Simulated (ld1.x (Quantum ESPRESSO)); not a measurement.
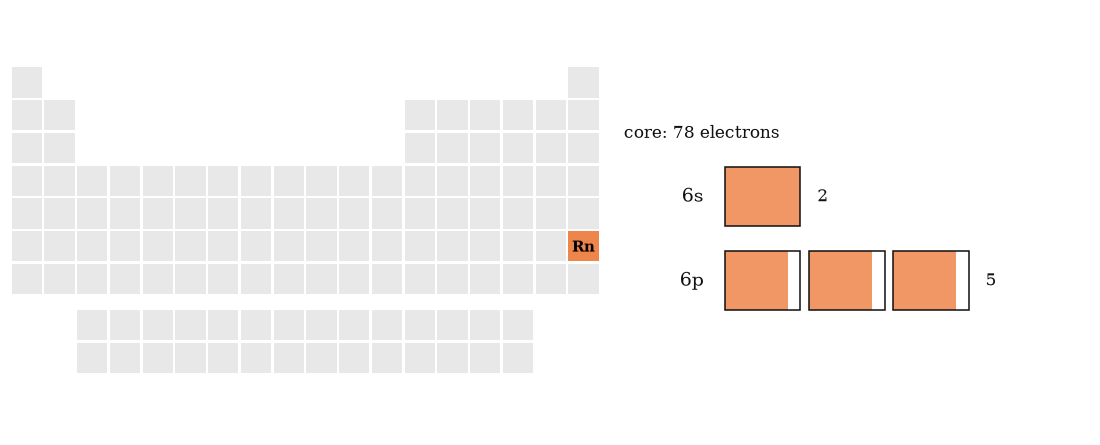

**Figure 1.** Left, the place of radon in the periodic table; right, the valence shells of the reference configuration: a box for each of the 2l + 1 orbitals, shaded by the share of the shell that is filled, with the electron count at the right. The shells are those of the unaltered input.

**Rn: pseudopotential generation**

System: radon (Rn, Z = 86), core [Xe] 4f14 5d10, reference valence 6s2 6p5 (an ion of charge +1), valence charge 8. (This line and the method describe the unaltered input from which the odd one was made.)
Method: TM potential, LDA (PZ), scalar-relativistic, made with ld1.x (Quantum ESPRESSO) 7.5.

Input file:
```
 &input
   title='Rn', zed=86., rel=1, dft='PZ', iswitch=3,
   config='[Xe] 4f14 5d10 6s2 6p5',
   nld=2, rlderiv=1.90, eminld=-4.0, emaxld=5.0, deld=0.02
 /
 &inputp
   pseudotype=2, zval=30.0, tm=.true., lloc=-1, rcloc=1.60,
   nlcc=.true., new_core_ps=.true.,
   file_pseudopw='Rn.UPF', file_wfcaegen='ae.wfc', file_wfcncgen='nc.wfc', file_beta='beta', file_chi='chi'
 /
2
6S  1  0   2.00   0.00  1.75  1.75  0.0
6P  2  1   5.00   0.00  1.50  1.50  0.0
 &test
   configts(1)='6s2 6p5'
 /
```

Launched with:
```bash
ld1.x < Rn.in > Rn.out
```

Log:
```
     Program LD1 v.7.5

 %%%%%%%%%%%%%%%%%%%%%%%%%%%%%%%%%%%%%%%%%%%%%%%%%%%%%%%%%%%%%%%%%%%%%%%%%%%%%%
     Error in routine ld1_readin (1):
     supplied ( 30.00) and calculated (  8.00) valence charge do not match
 %%%%%%%%%%%%%%%%%%%%%%%%%%%%%%%%%%%%%%%%%%%%%%%%%%%%%%%%%%%%%%%%%%%%%%%%%%%%%%

     stopping ...
```

What the run reported:

| quantity | value |
| --- | --- |
| outcome | refused by the program |
| hardware | 1 CPU thread, shared host |

What went wrong:

This input holds a deliberate fault: valence charge typed as zval=30.0. The generator stopped with the message “ld1_readin: supplied ( 30.00) and calculated (  8.00) valence charge do not match”.

Timing: the run behind this lasted 0.01 s of wall time on one thread (processor not recorded).
